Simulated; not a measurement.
```yaml
atoms:
  - { symbol: Cu, position_ang: [-0.4704, -0.6974, 0.0045] }
  - { symbol: O, position_ang: [1.3026, -0.3030, -0.7316] }
  - { symbol: C, position_ang: [1.8269, 0.8476, -0.6237] }
  - { symbol: C, position_ang: [3.2184, 0.9483, -1.2868] }
  - { symbol: F, position_ang: [4.0184, -0.0427, -0.8473] }
  - { symbol: F, position_ang: [3.8350, 2.1245, -1.0354] }
  - { symbol: F, position_ang: [3.0958, 0.8235, -2.6263] }
  - { symbol: C, position_ang: [1.2927, 2.0012, -0.0135] }
  - { symbol: C, position_ang: [0.0082, 2.0428, 0.5677] }
  - { symbol: C, position_ang: [-0.4920, 3.3922, 1.1304] }
  - { symbol: F, position_ang: [-1.0444, 3.2203, 2.3457] }
  - { symbol: F, position_ang: [-1.4360, 3.9048, 0.3099] }
  - { symbol: F, position_ang: [0.4960, 4.3076, 1.2456] }
  - { symbol: O, position_ang: [-0.8426, 1.1070, 0.6713] }
  - { symbol: H, position_ang: [1.8985, 2.9135, -0.0038] }
  - { symbol: C, position_ang: [-0.9766, -2.5854, -0.2293] }
  - { symbol: C, position_ang: [-0.1708, -3.6321, -0.8766] }
  - { symbol: C, position_ang: [-1.9150, -1.9871, 0.3746] }
  - { symbol: C, position_ang: [-3.1901, -1.7195, 1.0580] }
  - { symbol: H, position_ang: [0.8172, -3.7379, -0.3849] }
  - { symbol: H, position_ang: [-0.6920, -4.6110, -0.8325] }
  - { symbol: H, position_ang: [0.0237, -3.3866, -1.9402] }
  - { symbol: H, position_ang: [-3.7599, -2.6605, 1.2051] }
  - { symbol: H, position_ang: [-3.8186, -1.0198, 0.4705] }
  - { symbol: H, position_ang: [-3.0250, -1.2503, 2.0486] }
```

Geometry: PBE-D4/def2-SVP; not at a stationary point (largest force 1.9 eV/Å).

Level of theory: RKS PBE0-D4/def2-TZVP.

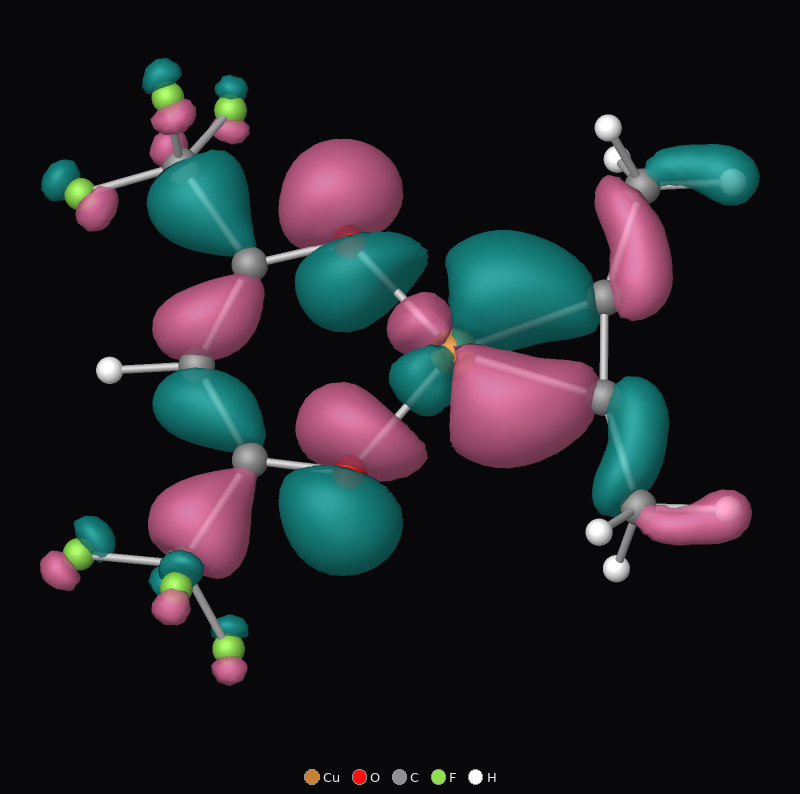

C9H7CuF6O2 (Cu(hfac)(C2Me2)). The HOMO−1 at ±0.08 Å⁻³ᐟ² (teal and pink are the two phases), seen at a tilt.

Question: What is the character of this orbital?

Answer: By Hirshfeld shares it lies mainly on Cu1 (about 40 %), O14 (about 15 %) and O2 (about 15 %). Its energy is −7.40 eV.

Run time: the PBE0-D4/def2-TZVP single point behind this (25 atoms in its input) took 4.1 s of wall time on one NVIDIA H100 GPU, with 2 threads of AMD EPYC 7R13. Command: `dft run in.yaml --threads 2 --pin off --events-out ev --progress --plain --max-ram 31744MiB --backend cuda --devices 0, --max-vram 18GiB`. The host and GPU were shared, so the time is rough. The program was a development build.
